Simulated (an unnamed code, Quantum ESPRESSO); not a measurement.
# Ni(111), 4 layers, one monolayer of N on fcc sites: capacitance across a vacuum gap, part 4 of 7

How does the Fermi level of Ni(111), 4 layers, one monolayer of N on fcc sites move as charge is added against a counter-electrode?

Quantum ESPRESSO 7.5; plane-wave DFT, PBE, GBRV ultrasoft pseudopotentials; geometry by the unnamed code with PAW datasets.

So far. Step 5 (Ground state): The electrode's potential over the Fermi level goes from 6.086 to 7.502 eV, the far face's from 5.066 to 5.075 eV. Step 6 (Ground state: charge 0.008 e): The electrode's potential over the Fermi level goes from 7.502 to 8.922 eV, the far face's from 5.075 to 5.066 eV.

## Step 7: SCF with pw.x: charge 0.0161 e

File q4.in:

```
&control
  prefix = 'q4'
  outdir = './out'
  pseudo_dir = './pseudo'
  calculation = 'scf'
  tprnfor = .true.
/
&system
  ibrav = 0
  nat = 5
  ntyp = 2
  ecutwfc = 40
  ecutrho = 200
  occupations = 'smearing'
  smearing = 'mv'
  degauss = 0.02
  assume_isolated = 'esm'
  esm_bc = 'bc3'
  tot_charge = 0.0161
  nspin = 2
  starting_magnetization(1) = 0.12
/
&electrons
  conv_thr = 1e-08
  mixing_beta = 0.4
  electron_maxstep = 120
  mixing_mode = 'local-TF'
  startingpot = 'file'
/
ATOMIC_SPECIES
  Ni  58.6934  ni_pbe_v1.4.uspp.F.UPF
  N   14.0070  n_pbe_v1.2.uspp.F.UPF
CELL_PARAMETERS angstrom
  2.48901586975992 0.00000000000000 0.00000000000000
  1.24450793487996 2.15555097363471 0.00000000000000
  0.00000000000000 0.00000000000000 24.09681884260000
ATOMIC_POSITIONS crystal
  Ni  -0.000000000000 -0.000000000000 -0.054347409193
  Ni  0.333333333333 0.333333333333 0.029990401607
  Ni  0.666666666667 0.666666666667 0.114009352321
  Ni  -0.000000000000 -0.000000000000 0.202958749401
  N   0.333333333333 0.333333333333 0.248638615455
K_POINTS automatic
  12 12 1 0 0 0
```

Command:

```console
> cp -r out/q3.save out/q4.save
> OMP_NUM_THREADS=1 mpirun -n 4 pw.x -nk 4 -in q4.in > q4.out
```

The program printed:

```text
[banner, memory and clock lines left out]
Program PWSCF v.7.5 starts
[...]
Message from routine setup:
[...]
number of electrons       =        76.98
     number of Kohn-Sham states=           46
     kinetic-energy cutoff     =      40.0000  Ry
     charge density cutoff     =     200.0000  Ry
[...]
number of k points=    19  Marzari-Vanderbilt smearing, width (Ry)=  0.0200
[...]
Dense  grid:    41797 G-vectors     FFT dimensions: (  24,  24, 216)
[...]
The initial density is read from file :
[...]
negative rho (up, down):  4.236E-04 5.131E-04
     Starting wfcs are   56 randomized atomic wfcs
[...]
negative rho (up, down):  3.557E-04 4.014E-04
[...]
estimated scf accuracy    <       2.63077344 Ry
     total magnetization       =     1.34 Bohr mag/cell
     absolute magnetization    =     1.80 Bohr mag/cell
[...]
negative rho (up, down):  4.691E-04 4.848E-04
[...]
estimated scf accuracy    <       1.78152024 Ry
     total magnetization       =     2.28 Bohr mag/cell
     absolute magnetization    =     2.59 Bohr mag/cell
[...]
negative rho (up, down):  5.660E-04 5.697E-04
[...]
estimated scf accuracy    <       0.96426186 Ry
     total magnetization       =     1.62 Bohr mag/cell
     absolute magnetization    =     2.17 Bohr mag/cell
[...]
negative rho (up, down):  6.064E-04 6.049E-04
[...]
estimated scf accuracy    <       0.06847925 Ry
     total magnetization       =     1.68 Bohr mag/cell
     absolute magnetization    =     2.23 Bohr mag/cell
[...]
negative rho (up, down):  6.374E-04 6.345E-04
[...]
estimated scf accuracy    <       0.03329925 Ry
     total magnetization       =     1.69 Bohr mag/cell
     absolute magnetization    =     2.24 Bohr mag/cell
[...]
negative rho (up, down):  6.019E-04 6.083E-04
[...]
estimated scf accuracy    <       0.00265972 Ry
     total magnetization       =     1.75 Bohr mag/cell
     absolute magnetization    =     2.27 Bohr mag/cell
[...]
negative rho (up, down):  4.733E-04 5.014E-04
[...]
estimated scf accuracy    <       0.00517183 Ry
     total magnetization       =     1.78 Bohr mag/cell
     absolute magnetization    =     2.29 Bohr mag/cell
[...]
negative rho (up, down):  2.691E-04 3.229E-04
[...]
estimated scf accuracy    <       0.00564083 Ry
     total magnetization       =     1.80 Bohr mag/cell
     absolute magnetization    =     2.31 Bohr mag/cell
[...]
negative rho (up, down):  1.644E-04 2.253E-04
[...]
estimated scf accuracy    <       0.00293948 Ry
     total magnetization       =     1.80 Bohr mag/cell
     absolute magnetization    =     2.31 Bohr mag/cell
[...]
negative rho (up, down):  1.216E-04 1.838E-04
[...]
estimated scf accuracy    <       0.00080641 Ry
     total magnetization       =     1.80 Bohr mag/cell
     absolute magnetization    =     2.31 Bohr mag/cell
[...]
negative rho (up, down):  1.283E-04 1.948E-04
[...]
estimated scf accuracy    <       0.00004152 Ry
     total magnetization       =     1.79 Bohr mag/cell
     absolute magnetization    =     2.31 Bohr mag/cell
[...]
negative rho (up, down):  1.390E-04 2.075E-04
[...]
estimated scf accuracy    <       0.00002459 Ry
     total magnetization       =     1.79 Bohr mag/cell
     absolute magnetization    =     2.31 Bohr mag/cell
[...]
negative rho (up, down):  2.054E-04 2.842E-04
[...]
estimated scf accuracy    <       0.00003101 Ry
     total magnetization       =     1.79 Bohr mag/cell
     absolute magnetization    =     2.31 Bohr mag/cell
[...]
negative rho (up, down):  2.279E-04 3.086E-04
[...]
estimated scf accuracy    <       0.00007241 Ry
     total magnetization       =     1.78 Bohr mag/cell
     absolute magnetization    =     2.31 Bohr mag/cell
[...]
negative rho (up, down):  2.200E-04 3.008E-04
[...]
estimated scf accuracy    <       0.00012771 Ry
     total magnetization       =     1.78 Bohr mag/cell
     absolute magnetization    =     2.31 Bohr mag/cell
[...]
negative rho (up, down):  1.985E-04 2.768E-04
[...]
estimated scf accuracy    <       0.00009144 Ry
     total magnetization       =     1.78 Bohr mag/cell
     absolute magnetization    =     2.31 Bohr mag/cell
[...]
negative rho (up, down):  1.976E-04 2.757E-04
[...]
estimated scf accuracy    <       0.00014376 Ry
     total magnetization       =     1.78 Bohr mag/cell
     absolute magnetization    =     2.31 Bohr mag/cell
[...]
negative rho (up, down):  2.267E-04 3.081E-04
[...]
estimated scf accuracy    <       0.00013694 Ry
     total magnetization       =     1.78 Bohr mag/cell
     absolute magnetization    =     2.31 Bohr mag/cell
[...]
negative rho (up, down):  2.226E-04 3.034E-04
[...]
estimated scf accuracy    <       0.00017322 Ry
     total magnetization       =     1.78 Bohr mag/cell
     absolute magnetization    =     2.31 Bohr mag/cell
[...]
negative rho (up, down):  1.916E-04 2.704E-04
[...]
estimated scf accuracy    <       0.00018342 Ry
     total magnetization       =     1.78 Bohr mag/cell
     absolute magnetization    =     2.31 Bohr mag/cell
[...]
negative rho (up, down):  2.680E-04 3.533E-04
[...]
estimated scf accuracy    <       0.00004298 Ry
     total magnetization       =     1.78 Bohr mag/cell
     absolute magnetization    =     2.31 Bohr mag/cell
[...]
negative rho (up, down):  3.289E-04 4.169E-04
[...]
estimated scf accuracy    <       0.00001820 Ry
     total magnetization       =     1.78 Bohr mag/cell
     absolute magnetization    =     2.31 Bohr mag/cell
[...]
negative rho (up, down):  3.811E-04 4.686E-04
[...]
estimated scf accuracy    <       0.00002225 Ry
     total magnetization       =     1.78 Bohr mag/cell
     absolute magnetization    =     2.31 Bohr mag/cell
[...]
negative rho (up, down):  3.783E-04 4.661E-04
[...]
estimated scf accuracy    <       0.00000340 Ry
     total magnetization       =     1.79 Bohr mag/cell
     absolute magnetization    =     2.31 Bohr mag/cell
[...]
negative rho (up, down):  3.998E-04 4.884E-04
[...]
estimated scf accuracy    <       0.00000096 Ry
     total magnetization       =     1.79 Bohr mag/cell
     absolute magnetization    =     2.31 Bohr mag/cell
[...]
negative rho (up, down):  3.889E-04 4.783E-04
[...]
estimated scf accuracy    <       0.00000132 Ry
     total magnetization       =     1.79 Bohr mag/cell
     absolute magnetization    =     2.31 Bohr mag/cell
[...]
negative rho (up, down):  4.079E-04 4.978E-04
[...]
estimated scf accuracy    <       0.00000023 Ry
     total magnetization       =     1.79 Bohr mag/cell
     absolute magnetization    =     2.31 Bohr mag/cell
[...]
negative rho (up, down):  4.120E-04 5.022E-04
[...]
estimated scf accuracy    <       0.00000058 Ry
     total magnetization       =     1.79 Bohr mag/cell
     absolute magnetization    =     2.31 Bohr mag/cell
[...]
negative rho (up, down):  4.237E-04 5.139E-04
[...]
estimated scf accuracy    <       0.00000061 Ry
     total magnetization       =     1.79 Bohr mag/cell
     absolute magnetization    =     2.31 Bohr mag/cell
[...]
negative rho (up, down):  4.285E-04 5.187E-04
[...]
estimated scf accuracy    <       0.00000009 Ry
     total magnetization       =     1.79 Bohr mag/cell
     absolute magnetization    =     2.31 Bohr mag/cell
[...]
negative rho (up, down):  4.272E-04 5.175E-04
[...]
estimated scf accuracy    <       0.00000012 Ry
     total magnetization       =     1.79 Bohr mag/cell
     absolute magnetization    =     2.31 Bohr mag/cell
[...]
negative rho (up, down):  4.252E-04 5.156E-04
[...]
estimated scf accuracy    <       0.00000007 Ry
     total magnetization       =     1.79 Bohr mag/cell
     absolute magnetization    =     2.31 Bohr mag/cell
[...]
negative rho (up, down):  4.268E-04 5.172E-04
[...]
estimated scf accuracy    <       0.00000007 Ry
     total magnetization       =     1.79 Bohr mag/cell
     absolute magnetization    =     2.31 Bohr mag/cell
[...]
negative rho (up, down):  4.267E-04 5.171E-04
[...]
the Fermi energy is   -10.3624 ev
!    total energy              =   -1393.03665520 Ry
     estimated scf accuracy    <          8.6E-10 Ry
     smearing contrib. (-TS)   =       0.00039178 Ry
     internal energy E=F+TS    =   -1393.03704697 Ry
[...]
one-electron contribution = -126848.60870242 Ry
     hartree contribution      =   63395.37851835 Ry
     xc contribution           =    -147.39091084 Ry
     ewald contribution        =   62207.58404794 Ry
     total magnetization       =     1.79 Bohr mag/cell
     absolute magnetization    =     2.31 Bohr mag/cell
     convergence has been achieved in  34 iterations
     negative rho (up, down):  4.267E-04 5.171E-04
[...]
Total force =     0.011149     Total SCF correction =     0.000392
[...]
```

Numbers from this step:

- Fermi energy: -10.36 eV
- site moments: 0.7283, 0.7082, 0.5322, -0.0221, -0.0479 μB
- vacuum line at the lower end of the cell, over the Fermi level: 5.070 eV
- slope of the potential above: 0.5412 eV/Å
- vacuum line at the upper end of the cell, over the Fermi level: 10.36 eV

The electrode's potential over the Fermi level goes from 8.922 to 10.361 eV, the far face's from 5.066 to 5.070 eV.

## Step 8: SCF with pw.x: charge 0.0322 e

q5.in, as its differences from the input of step 7:

```diff
@@ -1,3 +1,3 @@
 &control
-  prefix = 'q4'
+  prefix = 'q5'
   outdir = './out'
@@ -18,3 +18,3 @@
   esm_bc = 'bc3'
-  tot_charge = 0.0161
+  tot_charge = 0.0322
   nspin = 2
```

Command:

```console
> cp -r out/q4.save out/q5.save
> OMP_NUM_THREADS=1 mpirun -n 4 pw.x -nk 4 -in q5.in > q5.out
```

The program printed:

```text
[banner, memory and clock lines left out]
Program PWSCF v.7.5 starts
[...]
Message from routine setup:
[...]
number of electrons       =        76.97
     number of Kohn-Sham states=           46
     kinetic-energy cutoff     =      40.0000  Ry
     charge density cutoff     =     200.0000  Ry
[...]
number of k points=    19  Marzari-Vanderbilt smearing, width (Ry)=  0.0200
[...]
Dense  grid:    41797 G-vectors     FFT dimensions: (  24,  24, 216)
[...]
The initial density is read from file :
[...]
negative rho (up, down):  4.267E-04 5.170E-04
     Starting wfcs are   56 randomized atomic wfcs
[...]
negative rho (up, down):  5.120E-04 5.028E-04
[...]
estimated scf accuracy    <      11.92906171 Ry
     total magnetization       =     0.66 Bohr mag/cell
     absolute magnetization    =     1.11 Bohr mag/cell
[...]
negative rho (up, down):  9.152E-04 8.483E-04
[...]
estimated scf accuracy    <       4.45561311 Ry
     total magnetization       =     2.27 Bohr mag/cell
     absolute magnetization    =     2.55 Bohr mag/cell
[...]
negative rho (up, down):  1.053E-03 9.909E-04
[...]
estimated scf accuracy    <       3.08435932 Ry
     total magnetization       =     1.44 Bohr mag/cell
     absolute magnetization    =     1.94 Bohr mag/cell
[...]
negative rho (up, down):  1.178E-03 1.110E-03
[...]
estimated scf accuracy    <       0.23718447 Ry
     total magnetization       =     1.59 Bohr mag/cell
     absolute magnetization    =     2.12 Bohr mag/cell
[...]
negative rho (up, down):  1.198E-03 1.125E-03
[...]
estimated scf accuracy    <       0.09960708 Ry
     total magnetization       =     1.59 Bohr mag/cell
     absolute magnetization    =     2.14 Bohr mag/cell
[...]
negative rho (up, down):  1.097E-03 1.049E-03
[...]
estimated scf accuracy    <       0.01951004 Ry
     total magnetization       =     1.67 Bohr mag/cell
     absolute magnetization    =     2.20 Bohr mag/cell
[...]
negative rho (up, down):  8.484E-04 8.282E-04
[...]
estimated scf accuracy    <       0.01916418 Ry
     total magnetization       =     1.76 Bohr mag/cell
     absolute magnetization    =     2.26 Bohr mag/cell
[...]
negative rho (up, down):  4.149E-04 4.392E-04
[...]
estimated scf accuracy    <       0.02432052 Ry
     total magnetization       =     1.81 Bohr mag/cell
     absolute magnetization    =     2.30 Bohr mag/cell
[...]
negative rho (up, down):  1.570E-04 1.972E-04
[...]
estimated scf accuracy    <       0.01233596 Ry
     total magnetization       =     1.81 Bohr mag/cell
     absolute magnetization    =     2.30 Bohr mag/cell
[...]
negative rho (up, down):  3.520E-05 6.416E-05
[...]
estimated scf accuracy    <       0.00647315 Ry
     total magnetization       =     1.81 Bohr mag/cell
     absolute magnetization    =     2.31 Bohr mag/cell
[...]
negative rho (up, down):  3.736E-05 6.804E-05
[...]
estimated scf accuracy    <       0.00017245 Ry
     total magnetization       =     1.79 Bohr mag/cell
     absolute magnetization    =     2.30 Bohr mag/cell
[...]
negative rho (up, down):  4.719E-05 8.373E-05
[...]
estimated scf accuracy    <       0.00012565 Ry
     total magnetization       =     1.78 Bohr mag/cell
     absolute magnetization    =     2.30 Bohr mag/cell
[...]
negative rho (up, down):  7.327E-05 1.178E-04
[...]
estimated scf accuracy    <       0.00032310 Ry
     total magnetization       =     1.78 Bohr mag/cell
     absolute magnetization    =     2.30 Bohr mag/cell
[...]
negative rho (up, down):  1.027E-04 1.563E-04
[...]
estimated scf accuracy    <       0.00035853 Ry
     total magnetization       =     1.78 Bohr mag/cell
     absolute magnetization    =     2.30 Bohr mag/cell
[...]
negative rho (up, down):  1.080E-04 1.654E-04
[...]
estimated scf accuracy    <       0.00027330 Ry
     total magnetization       =     1.77 Bohr mag/cell
     absolute magnetization    =     2.31 Bohr mag/cell
[...]
negative rho (up, down):  1.160E-04 1.775E-04
[...]
estimated scf accuracy    <       0.00024012 Ry
     total magnetization       =     1.77 Bohr mag/cell
     absolute magnetization    =     2.31 Bohr mag/cell
[...]
negative rho (up, down):  1.330E-04 1.993E-04
[...]
estimated scf accuracy    <       0.00023400 Ry
     total magnetization       =     1.77 Bohr mag/cell
     absolute magnetization    =     2.31 Bohr mag/cell
[...]
negative rho (up, down):  1.936E-04 2.690E-04
[...]
estimated scf accuracy    <       0.00006023 Ry
     total magnetization       =     1.77 Bohr mag/cell
     absolute magnetization    =     2.31 Bohr mag/cell
[...]
negative rho (up, down):  2.212E-04 3.018E-04
[...]
estimated scf accuracy    <       0.00012675 Ry
     total magnetization       =     1.77 Bohr mag/cell
     absolute magnetization    =     2.31 Bohr mag/cell
[...]
negative rho (up, down):  2.760E-04 3.609E-04
[...]
estimated scf accuracy    <       0.00001176 Ry
     total magnetization       =     1.77 Bohr mag/cell
     absolute magnetization    =     2.31 Bohr mag/cell
[...]
negative rho (up, down):  3.463E-04 4.350E-04
[...]
estimated scf accuracy    <       0.00002753 Ry
     total magnetization       =     1.78 Bohr mag/cell
     absolute magnetization    =     2.31 Bohr mag/cell
[...]
negative rho (up, down):  3.833E-04 4.740E-04
[...]
estimated scf accuracy    <       0.00000266 Ry
     total magnetization       =     1.78 Bohr mag/cell
     absolute magnetization    =     2.32 Bohr mag/cell
[...]
negative rho (up, down):  3.833E-04 4.739E-04
[...]
estimated scf accuracy    <       0.00000145 Ry
     total magnetization       =     1.78 Bohr mag/cell
     absolute magnetization    =     2.32 Bohr mag/cell
[...]
negative rho (up, down):  3.974E-04 4.887E-04
[...]
estimated scf accuracy    <       0.00000073 Ry
     total magnetization       =     1.78 Bohr mag/cell
     absolute magnetization    =     2.32 Bohr mag/cell
[...]
negative rho (up, down):  4.208E-04 5.121E-04
[...]
estimated scf accuracy    <       0.00000179 Ry
     total magnetization       =     1.78 Bohr mag/cell
     absolute magnetization    =     2.32 Bohr mag/cell
[...]
negative rho (up, down):  4.300E-04 5.213E-04
[...]
estimated scf accuracy    <       0.00000063 Ry
     total magnetization       =     1.78 Bohr mag/cell
     absolute magnetization    =     2.32 Bohr mag/cell
[...]
negative rho (up, down):  4.272E-04 5.186E-04
[...]
estimated scf accuracy    <       0.00000046 Ry
     total magnetization       =     1.78 Bohr mag/cell
     absolute magnetization    =     2.32 Bohr mag/cell
[...]
negative rho (up, down):  4.285E-04 5.200E-04
[...]
estimated scf accuracy    <       0.00000010 Ry
     total magnetization       =     1.78 Bohr mag/cell
     absolute magnetization    =     2.32 Bohr mag/cell
[...]
negative rho (up, down):  4.291E-04 5.207E-04
[...]
estimated scf accuracy    <       0.00000004 Ry
     total magnetization       =     1.78 Bohr mag/cell
     absolute magnetization    =     2.32 Bohr mag/cell
[...]
negative rho (up, down):  4.315E-04 5.231E-04
[...]
estimated scf accuracy    <       0.00000002 Ry
     total magnetization       =     1.78 Bohr mag/cell
     absolute magnetization    =     2.32 Bohr mag/cell
[...]
negative rho (up, down):  4.317E-04 5.234E-04
[...]
the Fermi energy is   -13.2373 ev
!    total energy              =   -1393.02270226 Ry
     estimated scf accuracy    <          3.4E-09 Ry
     smearing contrib. (-TS)   =       0.00046080 Ry
     internal energy E=F+TS    =   -1393.02316306 Ry
[...]
one-electron contribution = -126832.33914345 Ry
     hartree contribution      =   63379.11073939 Ry
     xc contribution           =    -147.37880695 Ry
     ewald contribution        =   62207.58404794 Ry
     total magnetization       =     1.78 Bohr mag/cell
     absolute magnetization    =     2.32 Bohr mag/cell
     convergence has been achieved in  31 iterations
     negative rho (up, down):  4.317E-04 5.234E-04
[...]
Total force =     0.010695     Total SCF correction =     0.000532
[...]
```

Numbers from this step:

```
Fermi energy                                                   : -13.24 eV
magnetization                                                  : 1.78 μB
absolute magnetization                                         : 2.32 μB
site moments                                                   : 0.7281, 0.7093, 0.5294, -0.0237, -0.052 μB
vacuum line at the lower end of the cell, over the Fermi level : 5.067 eV
slope of the potential above                                   : 1.082 eV/Å
vacuum line at the upper end of the cell, over the Fermi level : 13.23 eV
```

The electrode's potential over the Fermi level goes from 10.361 to 13.235 eV, the far face's from 5.070 to 5.067 eV.

Gauss's law asks for a slope of 180.95 q/A = 1.086 eV/Å in the gap; the run gives 1.082.

Each curve counts from the Fermi level of its own run.

The potential energy (potential at -0.008 e) oscillates, so the rows of the table below give means over windows of 2.06 Å about each position, cut where the curve ends. Its maxima inside the range that stand out by 2 % of the span (Å: eV): -0.3: -0.276, 1.8: -0.447, 3.8: 0.203, 5.6: -10.4, 7.8: 7.16. Its minima: -1.3: -25.3, 0.7: -25.2, 2.8: -25.2, 4.9: -26.5, 5.9: -14.7.

The runs together. The potential energy by z; means over each step:

```
 z (Å)  potential at -0.008 e (eV)  potential at 0 e (eV)  potential at 0.008 e (eV)  potential at 0.0161 e (eV)  potential at 0.0322 e (eV)
-11.02                        5.07                   5.07                       5.07                        5.07                        5.07
 -8.96                        5.07                   5.07                       5.07                        5.07                        5.07
 -6.90                        5.06                   5.07                       5.07                        5.07                        5.07
 -4.84                        5.05                   5.06                       5.05                        5.05                        5.05
 -2.78                        2.13                   2.13                       2.13                        2.13                        2.13
 -0.72                       -10.9                  -10.9                      -10.9                       -10.9                       -10.9
  1.34                       -11.1                  -11.1                      -11.1                       -11.1                       -11.1
  3.40                       -10.3                  -10.3                      -10.3                       -10.3                       -10.3
  5.46                       -15.2                  -15.2                      -15.2                       -15.2                       -15.2
  7.52                        6.34                   6.56                       6.78                        7.01                        7.47
  9.58                        6.75                   7.50                       8.26                        9.02                        10.6
 11.64                        6.29                   7.50                       8.71                        9.94                        12.4
```

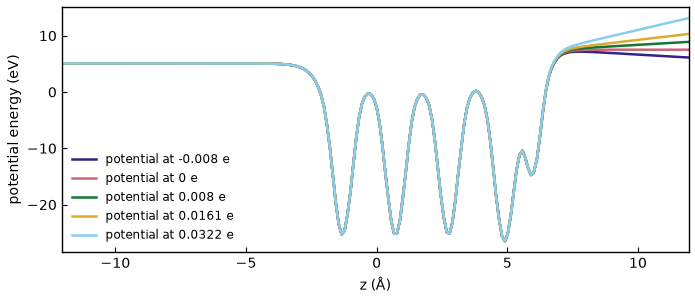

Potential energy, plotted against z.

(Part 4 of 7 ends here.)

[Logs are printed without paths, hosts, clocks, repeated set-up lines and the standing remarks that a program may print on its own settings, such as how far it seeks lower states.]

[Hosts, paths, dates, database ids (printed as entryN), source tags and the programs' standing remarks are cut or masked in the printed files.]

[Maps of the electrostatic potential energy from the unnamed code leave out the sawtooth potential of an applied field or a dipole correction, so their vacuum need not be flat; planar profiles and work functions include it.]
